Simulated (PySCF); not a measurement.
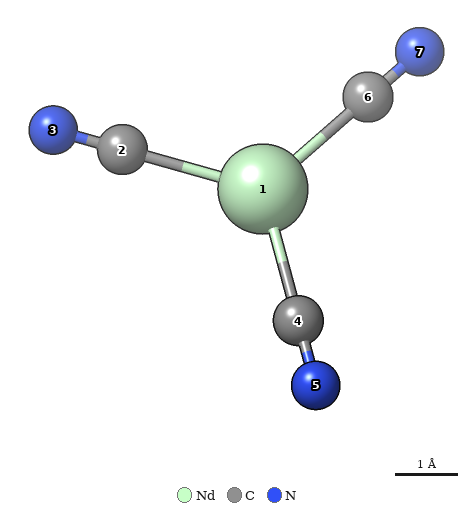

Starting structure of NdC₃N₃ (charge +1). The picture is a ball-and-stick view, seen at a tilt.

All numbers below come from PySCF 2.14.0, RKS PBE0, Nd lcecp-2-SVP with ECP48, C def2-SVP, N def2-SVP; non-relativistic Hamiltonian with scalar-relativistic core potentials; density fitting.

The input:
```
mol = gto.M(atom='''
Nd    -0.00000     0.00000    -0.00000
C      2.37741    -0.00001    -0.00000
N      3.54738    -0.00001    -0.00000
C     -1.18870     2.05890     0.00000
N     -1.77368     3.07212     0.00000
C     -1.18871    -2.05889    -0.00000
N     -1.77370    -3.07212    -0.00000''',
    basis={'Nd': 'lcecp-2-SVP', 'C': 'def2-SVP', 'N': 'def2-SVP'},
    ecp={'Nd': 'lcecp-2-SVP'},
    charge=1, spin=0)
mf = dft.RKS(mol, xc='PBE0')
mf.grids.atom_grid = (50, 194)  # f atoms: at least (60, 302), unpruned
mf = mf.density_fit()  # Nd AutoAux, C def2-universal-JKFIT, N def2-universal-JKFIT
mf.conv_tol = 1e-08; mf.max_cycle = 55
mf.kernel(dm0)
# quasi-Newton relaxation in Cartesian coordinates to a largest gradient under 0.00045 Eh/bohr, steps kept in the point group
```

Run as
```bash
OMP_NUM_THREADS=2 python run.py
```

Predict the outcome.

Answer. The energy falls by 34.3 kJ/mol in 5 geometry steps. Largest force component: 1.7 eV/Å at the start, 0.0036 eV/Å at the end. The largest moves after the best rigid fit, 0.13 Å, are those of C2, N3, C4, N5, C6 and N7. By element the largest moves are N 0.13 Å, C 0.13 Å. Nd stays in place. Some distances before and after: Nd1–C2 2.377 → 2.250 Å. Cost: 31 s on 2 threads of Arm Neoverse V1, on a shared host, peak memory 0.92 GiB.

History of the run:

```csv
step,"E − E(0), kJ/mol","largest force component, eV/Å"
0,0.00,1.7078
1,-24.52,0.6804
2,-32.77,0.9709
3,-34.13,0.3310
4,-34.25,0.0438
5,-34.25,0.0036
```

The structure at the end:

```xyz
7

Nd    0.0000    0.0000    0.0000
C     2.2502    0.0000    0.0000
N     3.4201    0.0000    0.0000
C    -1.1251    1.9487    0.0000
N    -1.7100    2.9619    0.0000
C    -1.1251   -1.9487    0.0000
N    -1.7101   -2.9619    0.0000
```

The end point in the same view:

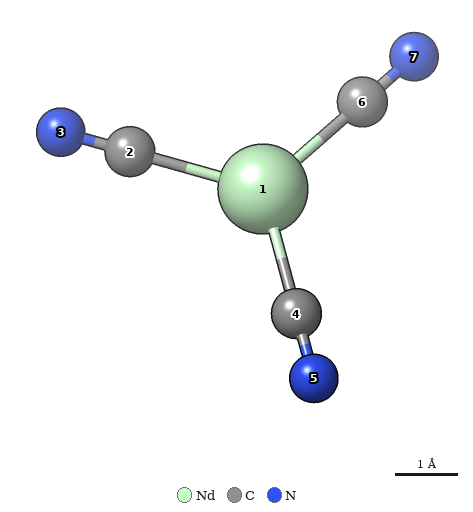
